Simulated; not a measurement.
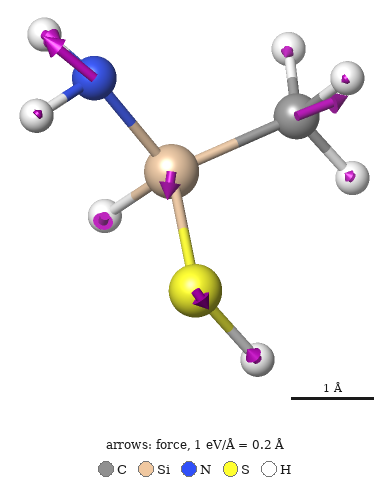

Starting geometry of CH7NSSi (coarse preliminary run) with the computed forces as purple arrows. The picture is a ball-and-stick view, seen at a tilt.

The start comes from a force field.

Theory: RKS PBE-D4/def2-SVP.

Input
```yaml
crystal:
  periodic: [false, false, false]
  atoms:
    - {symbol: C, position_ang: [-1.000400, 0.948700, -0.304000]}
    - {symbol: Si, position_ang: [0.085400, -0.347000, 0.208200]}
    - {symbol: N, position_ang: [1.552200, 0.243500, 0.729400]}
    - {symbol: S, position_ang: [0.628300, -1.617800, -1.424600]}
    - {symbol: H, position_ang: [-2.000800, 0.584200, -0.689400]}
    - {symbol: H, position_ang: [-1.272700, 1.690500, 0.510300]}
    - {symbol: H, position_ang: [-0.597100, 1.596200, -1.122700]}
    - {symbol: H, position_ang: [-0.423300, -1.134600, 1.307700]}
    - {symbol: H, position_ang: [1.534200, 0.498600, 1.771500]}
    - {symbol: H, position_ang: [2.271300, -0.507000, 0.696400]}
    - {symbol: H, position_ang: [-0.711900, -2.012300, -1.662200]}
basis:
  gaussian: {orbitals: def2-SVP}
hamiltonian: {xc: pbe, dispersion: d4}
relax: {f_tol: 0.03, max_steps: 200}
```

Run as
```bash
dft run in.yaml --threads 4 --pin off --events-out ev --progress --plain --max-ram 10444MiB
```

### What follows when this structure is relaxed?

It isn't relaxed: the largest force vector, on N3, is 4.14 eV/Å. The final displacements have little in common with the starting forces (cosine between the two patterns 0.23). Over 7 geometry steps the energy falls by 14.6 kcal/mol. The largest force component goes from 3.1 to 0.023 eV/Å. The atom that moves furthest after the best rigid fit is H9 (0.60 Å). Largest moves by element: H 0.60 Å, S 0.24 Å, C 0.16 Å, Si 0.12 Å, N 0.12 Å. Near-neighbour distances that change, for instance: C1–Si2 1.766 → 1.880 Å, Si2–N3 1.665 → 1.738 Å, Si2–H8 1.445 → 1.514 Å, S4–H11 1.417 → 1.362 Å. Bond angles that change, for instance: N3–Si2–H8 105.4° → 117.4°, Si2–N3–H10 110.1° → 120.0°, H9–N3–H10 102.4° → 111.1°. Among other motions, groups turn about Si2–S4 by about 40°.

Cost: the run behind this (11 atoms in its input) took 9 s on 4 threads of Arm Neoverse V2. The host was shared with other jobs. The program was a development build.
